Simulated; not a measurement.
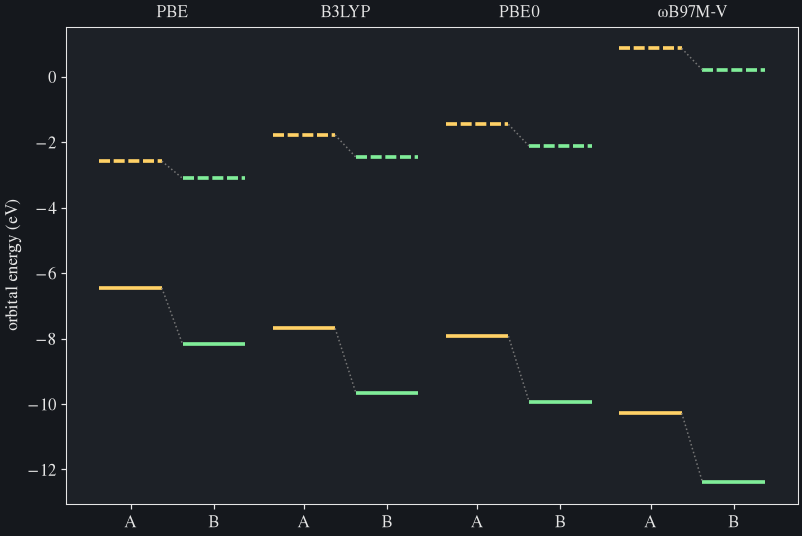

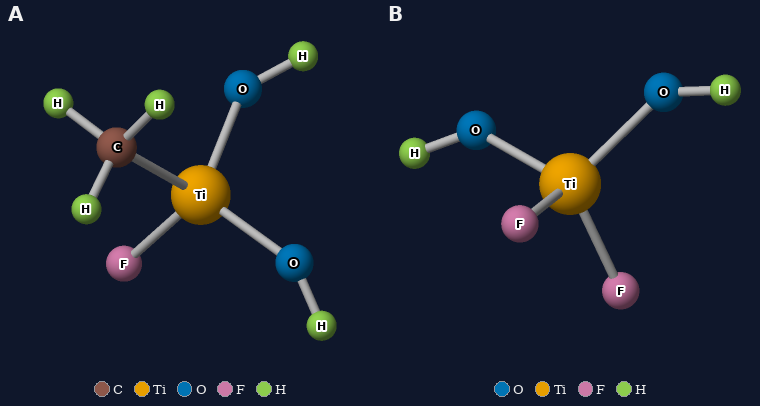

One change: A, CH₅FO₂Ti (SMILES [CH3][Ti]([OH])([OH])[F]), becomes B, TiH₂O₂F₂ (SMILES [OH][Ti]([OH])([F])[F]). CH₃ on Ti is replaced by F. HOMO (solid) and LUMO (dashed) computed in def2-TZVPP at PBE0-D4/def2-TZVP geometries, both minima by their frequencies, gas phase. Empty levels above zero depend strongly on the basis.

What does the change do to HOMO and LUMO?

PBE: the HOMO falls by 1.72 eV, the LUMO falls by 0.53 eV, and the separation goes from 3.87 to 5.07 eV. B3LYP: the HOMO falls by 1.98 eV, the LUMO falls by 0.68 eV, and the separation goes from 5.90 to 7.20 eV. PBE0: the HOMO falls by 2.01 eV, the LUMO falls by 0.67 eV, and the separation goes from 6.47 to 7.81 eV. ωB97M-V: the HOMO falls by 2.11 eV, the LUMO falls by 0.66 eV, and the separation goes from 11.14 to 12.59 eV.

Do the functionals agree on the effect?

They agree on the direction for both levels; the HOMO shift lies between −2.11 and −1.72 eV and the LUMO shift between −0.68 and −0.53 eV, while the separations themselves differ by up to 7.5 eV between functionals.
